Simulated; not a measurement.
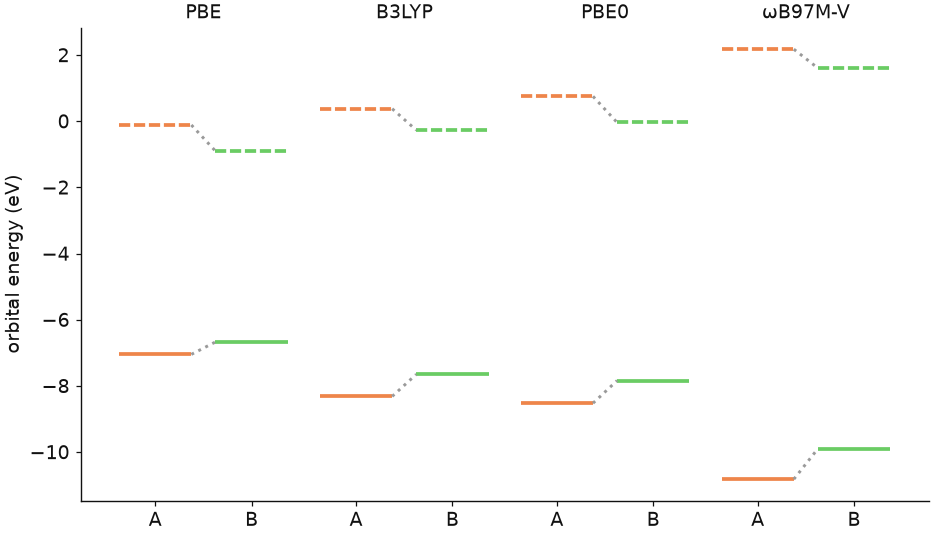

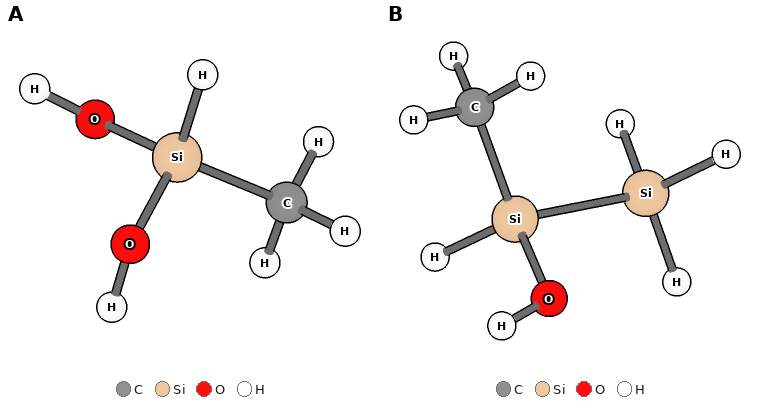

One change: A, CH₆O₂Si (SMILES C[SiH](O)O), becomes B, CH₈OSi₂ (SMILES C[Si@H](O)[SiH3]). OH on Si is replaced by SiH₃. HOMO (solid) and LUMO (dashed) computed in def2-TZVPP at PBE0-D4/def2-TZVP geometries, both minima by their frequencies, gas phase. Empty levels above zero depend strongly on the basis.

Q: What does the change do to HOMO and LUMO?

A: PBE: the HOMO rises by 0.38 eV, the LUMO falls by 0.79 eV, and the separation goes from 6.93 to 5.77 eV. B3LYP: the HOMO rises by 0.67 eV, the LUMO falls by 0.65 eV, and the separation goes from 8.69 to 7.38 eV. PBE0: the HOMO rises by 0.68 eV, the LUMO falls by 0.79 eV, and the separation goes from 9.28 to 7.80 eV. ωB97M-V: the HOMO rises by 0.92 eV, the LUMO falls by 0.57 eV, and the separation goes from 13.00 to 11.50 eV.

Q: Do the functionals agree on the effect?

A: They agree on the direction for both levels; the HOMO shift lies between 0.38 and 0.92 eV and the LUMO shift between −0.79 and −0.57 eV, while the separations themselves differ by up to 6.1 eV between functionals.
